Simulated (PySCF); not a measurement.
## NMR shielding calculation, with input and output: C3H9B

System: C3H9B (trimethylborane).
Method: GIAO PBE0/pcSseg-1 NMR shielding, non-relativistic, gas phase (PySCF 2.14.0).

The geometry comes from this level: GFN2-xTB, MD frame at 2100 fs, 900 K. Figures and captions count atoms from 1; the log counts them from 0 in places.

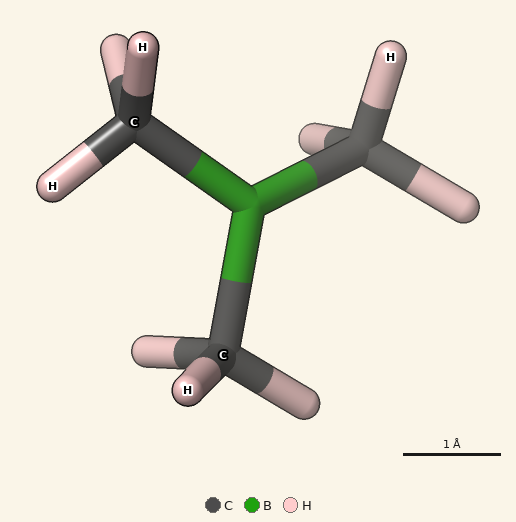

Figure 1. The structure as given in the input (stick view, seen at a tilt).

## Input file
```
{"job": {"kind": "nmr", "xc": "PBE0", "basis": "pcSseg-1", "pop": false}, "charge": 0, "multiplicity": 1}
C      2.442594    -3.093451     0.265579
B      1.391879    -2.395688    -0.594389
C      1.955708    -1.363022    -1.672738
C      0.028191    -3.141501    -1.018507
H      3.400420    -2.732522    -0.057601
H      2.287122    -3.201504     1.357010
H      2.374407    -4.190582     0.082179
H      2.501520    -0.548950    -1.063086
H      2.615550    -2.024936    -2.237157
H      1.184539    -1.042112    -2.345051
H     -0.398956    -3.590444    -0.174101
H     -0.873981    -2.469413    -1.477850
H      0.369945    -3.946569    -1.786460
```

The first line tells a small driver script what to run in PySCF; the rest is the geometry in Å.

Hardware: 1 CPU thread, shared host.

Run as:
```bash
OMP_NUM_THREADS=1 python <driver script> task.json out
```

## Log
```
coarse grid: 9928 points
cycle   1  E = -144.2678788862  dE =  3.293e-02  |g| = 4.921e-01  |ddm| = 2.844e+00
cycle   2  E = -144.2532453356  dE =  1.463e-02  |g| = 5.455e-01  |ddm| = 9.122e-01
cycle   3  E = -144.3341151883  dE = -8.087e-02  |g| = 1.458e-02  |ddm| = 5.048e-01
cycle   4  E = -144.3341558092  dE = -4.062e-05  |g| = 9.820e-03  |ddm| = 2.634e-02
cycle   5  E = -144.3341807838  dE = -2.497e-05  |g| = 1.545e-03  |ddm| = 9.482e-03
cycle   6  E = -144.3341813823  dE = -5.985e-07  |g| = 4.673e-04  |ddm| = 1.876e-03
final grid: 93184 points
cycle   7  E = -144.3554274049  dE = -2.262e-05  |g| = 6.659e-03  |ddm| = 1.725e-02
cycle   8  E = -144.3554246436  dE =  2.761e-06  |g| = 7.459e-03  |ddm| = 1.159e-02
cycle   9  E = -144.3554390776  dE = -1.443e-05  |g| = 1.176e-04  |ddm| = 6.077e-03
cycle  10  E = -144.3554390805  dE = -2.893e-09  |g| = 6.756e-05  |ddm| = 1.768e-04
cycle  11  E = -144.3554390816  dE = -1.153e-09  |g| = 1.779e-05  |ddm| = 7.275e-05
cycle  12  E = -144.3554390817  dE = -8.254e-11  |g| = 3.491e-06  |ddm| = 1.829e-05
```

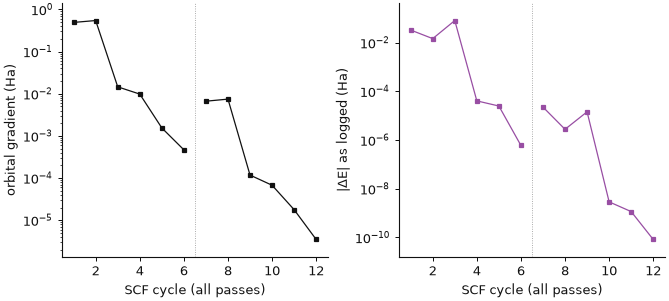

Figure 2. Convergence of the self-consistent field: orbital gradient and size of the energy change against the SCF cycle. The dotted line marks the change from a coarse to the final integration grid. The first 6 cycles use a coarse grid, the final grid takes over at cycle 7, and the field converges after 12 cycles in all.

```
converged SCF energy = -144.3554390817

GIAO shielding tensors (ppm)
atom      isotropic    diamagn.    paramagn.     s11        s22        s33       span
  0 C      172.114     249.981     -77.866    145.999    176.302    194.042     48.043
  1 B        5.444     180.066    -174.622    -63.028    -42.398    121.758    184.785
  2 C      155.183     253.371     -98.188    133.373    155.781    176.396     43.023
  3 C      157.039     253.649     -96.610    134.957    165.292    170.866     35.909
  4 H       30.549      29.296       1.254     26.460     30.747     34.441      7.981
  5 H       29.683      29.469       0.214     25.972     27.836     35.243      9.271
  6 H       30.126      26.063       4.062     26.844     28.820     34.713      7.869
  7 H       28.705      30.357      -1.652     25.261     28.389     32.463      7.202
  8 H       31.178      29.678       1.501     28.167     30.533     34.836      6.669
  9 H       30.235      33.974      -3.739     26.866     29.915     33.924      7.057
 10 H       30.944      32.323      -1.378     27.127     30.886     34.820      7.693
 11 H       27.773      30.132      -2.358     24.516     26.710     32.094      7.578
 12 H       29.371      26.995       2.376     26.644     27.760     33.709      7.065
```

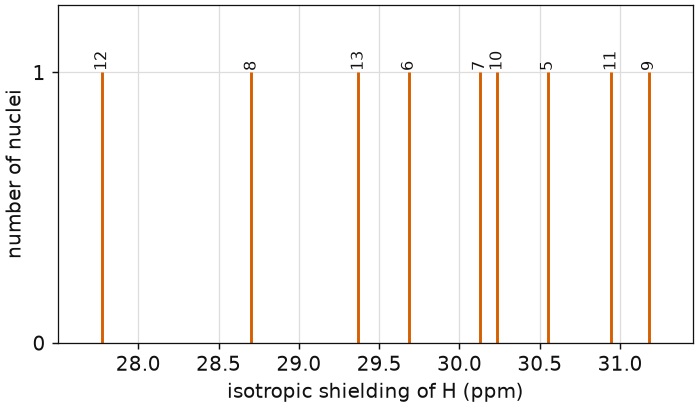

Figure 3. Isotropic shieldings of the hydrogen nuclei in this fixed geometry, labelled by atom number; shielding grows to the right, so chemical shift grows to the left. The least shielded is H12 (27.8 ppm), the most shielded H9 (31.2 ppm).

## Summary

| quantity | value |
| --- | --- |
| outcome | converged |
| total energy | −144.355439 hartree |
| HOMO | −7.88 eV |
| LUMO | −0.60 eV |
| dipole moment | 0.63 D |
| isotropic shielding, C | 155.2 to 172.1 ppm |
| isotropic shielding, B | 5.4 ppm |
| isotropic shielding, H | 27.8 to 31.2 ppm |
| wall time | 6.5 s |
| peak memory | 0.53 GiB |

Hardware used: one thread of Arm Neoverse V1. The machine was shared with other jobs.
